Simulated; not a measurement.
# States layer by layer in 1T-SiS₂ bilayer

The density of states of 1T-SiS₂ bilayer, projected onto the atoms of each layer (PBE-D3(BJ), 24 × 24 k-points in the plane). Symbols along the top name the layers, the dashed line is the valence edge. The brightest or darkest 1 % of values share one colour.

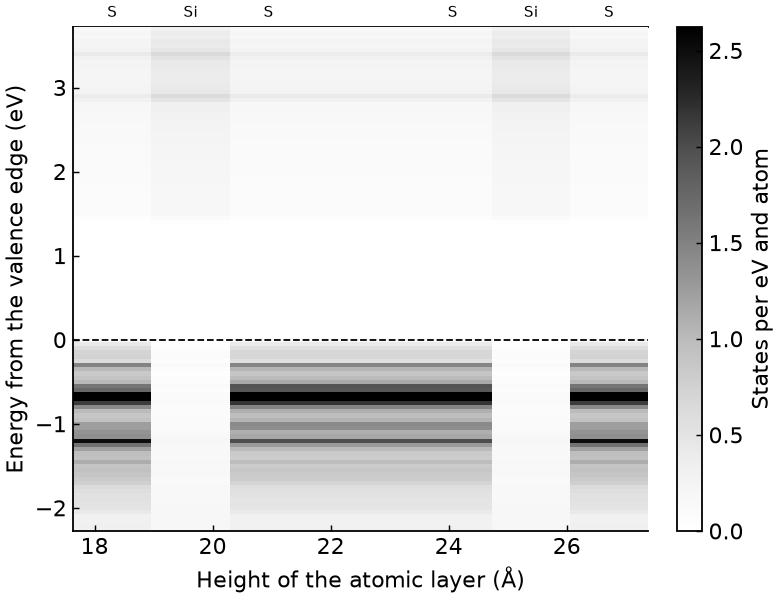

On this mesh of k-points the gap is 1.36 eV, and no layer has states in it. In the top 1 eV of the valence band the S layers at 18.3, 20.9, 24.1 and 26.7 Å have the most states per atom (1.18 per eV), in the lowest 1 eV of the conduction band the Si layers at 19.6 and 25.4 Å (0.18). The sheet is a model: the run doesn't tell whether it can be made.

Values given without a source come from calculations.

Run time: 100 s on 2 threads of Arm Neoverse N1, shared host (SCF, bands and DOS, PBE-D3(BJ), SiS2, 6 atoms, k-mesh 24×24×1, cutoff 420 eV).
